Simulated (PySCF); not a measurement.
**C2H7NOSi: NMR shielding calculation**

C2H7NOSi, computed with GIAO LC-wPBE/def2-SVP NMR shielding, non-relativistic, gas phase (PySCF 2.14.0).

Some settings of this run were made unusual or wrong on purpose. The geometry comes from this level: GFN2-xTB. Figures and captions count atoms from 1; the log counts them from 0 in places.

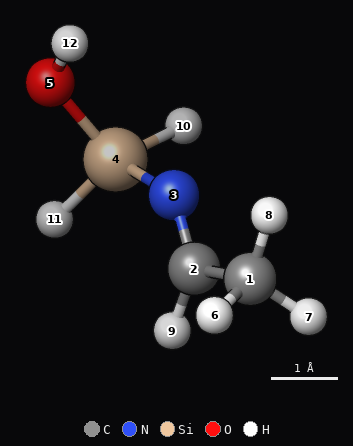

Fig. 1: The structure as given in the input (ball-and-stick view, seen at a tilt; atoms are numbered from 1 in the order of the input).

**The input**
```
{"job": {"kind": "nmr", "xc": "LC-wPBE", "basis": "def2-SVP", "pop": true, "scf": {"level_shift": 2.0, "max_cycle": 90}}, "charge": 0, "multiplicity": 1}
C      2.202500    -0.032909    -0.180567
C      0.858038    -0.179467     0.445140
N     -0.199067    -0.057898    -0.208826
Si    -1.876528    -0.212472     0.159944
O     -2.621274     1.069023    -0.506939
H      2.749500     0.769340     0.313141
H      2.770050    -0.952485    -0.042715
H      2.109718     0.183775    -1.240938
H      0.878060    -0.398490     1.523022
H     -2.244601    -1.469820    -0.491576
H     -2.309988    -0.126146     1.548864
H     -2.315209     1.406864    -1.344576
```

The first line tells a small driver script what to run in PySCF; the rest is the geometry in Å.

Machine: 1 CPU thread, shared host.

Command:
```bash
OMP_NUM_THREADS=1 python <driver script> task.json out
```

**Log**
```
final grid: 94152 points
cycle   1  E = -499.0934447331  dE =  8.546e-01  |g| = 1.142e+00  |ddm| = 3.246e+00
cycle   2  E = -499.3521216656  dE = -2.587e-01  |g| = 4.879e-01  |ddm| = 5.682e-01
cycle   3  E = -499.4058676437  dE = -5.375e-02  |g| = 3.185e-01  |ddm| = 2.640e-01
cycle   4  E = -499.4313020324  dE = -2.543e-02  |g| = 2.084e-01  |ddm| = 1.978e-01
cycle   5  E = -499.4433261402  dE = -1.202e-02  |g| = 1.409e-01  |ddm| = 1.509e-01
cycle   6  E = -499.4490847234  dE = -5.759e-03  |g| = 9.957e-02  |ddm| = 1.173e-01
cycle   7  E = -499.4521087831  dE = -3.024e-03  |g| = 7.175e-02  |ddm| = 8.846e-02
cycle   8  E = -499.4537615140  dE = -1.653e-03  |g| = 5.415e-02  |ddm| = 6.862e-02
cycle   9  E = -499.4547037501  dE = -9.422e-04  |g| = 4.200e-02  |ddm| = 5.152e-02
cycle  10  E = -499.4552690260  dE = -5.653e-04  |g| = 3.291e-02  |ddm| = 3.813e-02
cycle  11  E = -499.4555977991  dE = -3.288e-04  |g| = 2.653e-02  |ddm| = 2.804e-02
cycle  12  E = -499.4558000704  dE = -2.023e-04  |g| = 2.124e-02  |ddm| = 2.105e-02
cycle  13  E = -499.4559194637  dE = -1.194e-04  |g| = 1.732e-02  |ddm| = 1.541e-02
cycle  14  E = -499.4559936782  dE = -7.421e-05  |g| = 1.403e-02  |ddm| = 1.171e-02
cycle  15  E = -499.4560405533  dE = -4.688e-05  |g| = 1.124e-02  |ddm| = 9.003e-03
cycle  16  E = -499.4560693938  dE = -2.884e-05  |g| = 9.096e-03  |ddm| = 6.797e-03
cycle  17  E = -499.4560875965  dE = -1.820e-05  |g| = 7.342e-03  |ddm| = 5.217e-03
cycle  18  E = -499.4560990096  dE = -1.141e-05  |g| = 5.934e-03  |ddm| = 3.987e-03
cycle  19  E = -499.4561062616  dE = -7.252e-06  |g| = 4.779e-03  |ddm| = 3.097e-03
cycle  20  E = -499.4561108400  dE = -4.578e-06  |g| = 3.839e-03  |ddm| = 2.390e-03
cycle  21  E = -499.4561137513  dE = -2.911e-06  |g| = 3.078e-03  |ddm| = 1.876e-03
cycle  22  E = -499.4561156365  dE = -1.885e-06  |g| = 2.467e-03  |ddm| = 1.469e-03
cycle  23  E = -499.4561168180  dE = -1.181e-06  |g| = 1.976e-03  |ddm| = 1.166e-03
cycle  24  E = -499.4561175715  dE = -7.535e-07  |g| = 1.583e-03  |ddm| = 9.227e-04
cycle  25  E = -499.4561180533  dE = -4.818e-07  |g| = 1.270e-03  |ddm| = 7.355e-04
cycle  26  E = -499.4561183619  dE = -3.086e-07  |g| = 1.019e-03  |ddm| = 5.871e-04
cycle  27  E = -499.4561185598  dE = -1.980e-07  |g| = 8.185e-04  |ddm| = 4.693e-04
cycle  28  E = -499.4561181784  dE =  3.814e-07  |g| = 6.568e-04  |ddm| = 3.732e-04
cycle  29  E = -499.4561182748  dE = -9.639e-08  |g| = 5.263e-04  |ddm| = 2.968e-04
cycle  30  E = -499.4561183265  dE = -5.170e-08  |g| = 4.205e-04  |ddm| = 2.357e-04
cycle  31  E = -499.4561183593  dE = -3.278e-08  |g| = 3.351e-04  |ddm| = 1.848e-04
cycle  32  E = -499.4561183801  dE = -2.082e-08  |g| = 2.664e-04  |ddm| = 1.463e-04
cycle  33  E = -499.4561183933  dE = -1.321e-08  |g| = 2.119e-04  |ddm| = 1.162e-04
cycle  34  E = -499.4561184017  dE = -8.416e-09  |g| = 1.686e-04  |ddm| = 9.273e-05
cycle  35  E = -499.4561184071  dE = -5.394e-09  |g| = 1.347e-04  |ddm| = 7.485e-05
cycle  36  E = -499.4561184106  dE = -3.464e-09  |g| = 1.079e-04  |ddm| = 6.062e-05
cycle  37  E = -499.4561184128  dE = -2.238e-09  |g| = 8.658e-05  |ddm| = 4.900e-05
cycle  38  E = -499.4561184142  dE = -1.445e-09  |g| = 6.958e-05  |ddm| = 3.966e-05
cycle  39  E = -499.4561184152  dE = -9.367e-10  |g| = 5.588e-05  |ddm| = 3.204e-05
cycle  40  E = -499.4561184158  dE = -6.040e-10  |g| = 4.482e-05  |ddm| = 2.569e-05
cycle  41  E = -499.4561184162  dE = -3.847e-10  |g| = 3.587e-05  |ddm| = 2.062e-05
cycle  42  E = -499.4561184164  dE = -2.487e-10  |g| = 2.862e-05  |ddm| = 1.648e-05
level shift removed, Fock matrix diagonalised once more
converged SCF energy = -499.4561184164

GIAO shielding tensors (ppm)
atom      isotropic    diamagn.    paramagn.     s11        s22        s33       span
  0 C      170.684     249.482     -78.798    155.051    156.025    200.977     45.926
  1 C       29.423     256.267    -226.844    -56.717     -5.504    150.491    207.207
  2 N      -87.484     323.590    -411.074   -388.253   -121.690    247.493    635.746
  3 Si     445.049     881.972    -436.923    413.535    431.376    490.236     76.701
  4 O      322.406     384.647     -62.242    290.799    317.727    358.691     67.892
  5 H       29.796      29.483       0.313     27.474     28.016     33.899      6.425
  6 H       29.823      29.173       0.650     27.484     28.043     33.943      6.458
  7 H       29.965      30.892      -0.928     26.773     28.891     34.231      7.458
  8 H       23.386      32.809      -9.423     21.114     23.734     25.309      4.195
  9 H       26.866      30.526      -3.660     23.893     25.086     31.619      7.726
 10 H       26.940      30.353      -3.413     23.896     25.138     31.786      7.889
 11 H       30.390      32.225      -1.835     22.555     25.612     43.002     20.447
```

**What the run reported**

- outcome: converged
- total energy: −499.456118 hartree
- HOMO: −9.60 eV
- LUMO: 2.03 eV
- dipole moment: 2.31 D
- isotropic shielding, C: 29.4 to 170.7 ppm
- isotropic shielding, N: −87.5 ppm
- isotropic shielding, Si: 445.0 ppm
- isotropic shielding, O: 322.4 ppm
- isotropic shielding, H: 23.4 to 30.4 ppm
- wall time: 29 s
- peak memory: 0.54 GiB

**Diagnosis**

Some settings of this run were drawn to be unusual or wrong. It converged; results that depend on the unusual settings are not reference values.

Hardware used: one thread of Arm Neoverse V1. The machine was shared with other jobs.
